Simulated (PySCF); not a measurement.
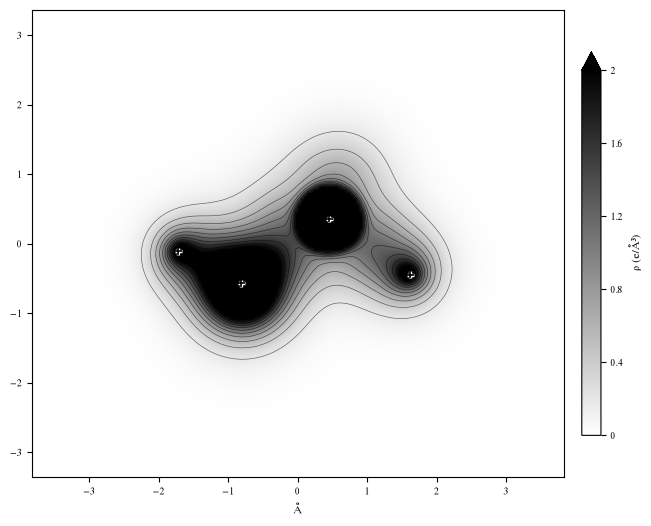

The total electron density on a plane through atoms (crosses mark nuclei in the plane).

Method: PySCF 2.14.0, density-fitted response routines, DFT single point, gas phase, functional wB97X.

Candidates:
A. H₄NP (SMILES N=[PH3])
B. C₂H₂O (SMILES C=C=O)
C. C₄H₆O₂P (charge −1)

**Which candidate gave the map?**

Candidate A: H₄NP on the plane of atoms N1, P2 and H5, which holds N, P and H. P–N (1.57 Å): ρ is about 1.7 e/Å³ halfway. N–H (1.02 Å): the density is about 2.8 e/Å³ at the midpoint.

Cost: 3 timed runs behind this (inputs of 5 to 13 atoms) needed 1.8 to 9.1 s of wall time each, on one thread of Arm Neoverse N1 or Intel Xeon 6975P-C. The hosts were shared with other jobs.
